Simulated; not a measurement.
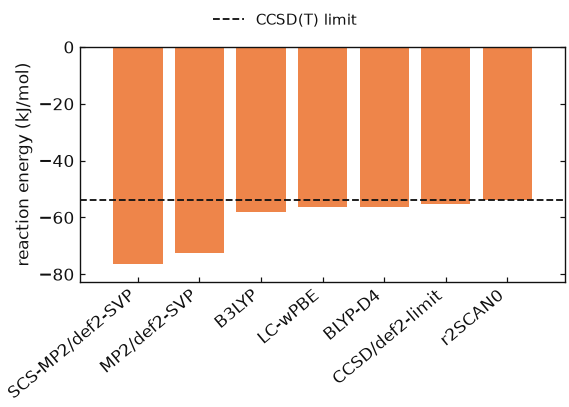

Electronic reaction energy of C₂H₈GaN (C[CH](N)[GaH2]) → C₂H₈GaN (C[N](C)[GaH2]) (SMILES in brackets) at several levels (functionals in def2-TZVPP unless a basis is named), isolated molecules at PBE0-D4 triple-zeta geometries, minima by their frequencies, no zero-point or thermal terms. The line is frozen-core CCSD(T) at the basis limit (MP2 extrapolated from triple and quadruple zeta, plus CCSD(T) less MP2 in a smaller set). No dispersion term is added to B3LYP, LC-wPBE and r2SCAN0. The distance of SCS-MP2/def2-SVP and MP2/def2-SVP to the limit includes basis error. The limit lies 5.8 kJ/mol from CCSD(T)/def2-TZVPP, so the line itself is uncertain by a part of that.

Question: Which level comes closest to the line (CCSD(T) limit), and which misses most?

Answer: Closest r2SCAN0 (−53.8 kJ/mol), against −53.9 kJ/mol; farthest SCS-MP2/def2-SVP (−76.5 kJ/mol).

Question: Give the values.

Answer:
| level | kJ/mol | less CCSD(T) limit |
| --- | --- | --- |
| SCS-MP2/def2-SVP | −76.5 | −22.6 |
| MP2/def2-SVP | −72.4 | −18.5 |
| B3LYP | −58.2 | −4.3 |
| LC-wPBE | −56.5 | −2.5 |
| BLYP-D4 | −56.2 | −2.3 |
| CCSD/def2-limit | −55.4 | −1.4 |
| r2SCAN0 | −53.8 | 0.1 |
| CCSD(T) limit | −53.9 | 0.0 |

Note: no scalar relativity up to krypton; outer-core shells are correlated without core-valence functions, which makes the correlated values less sure.
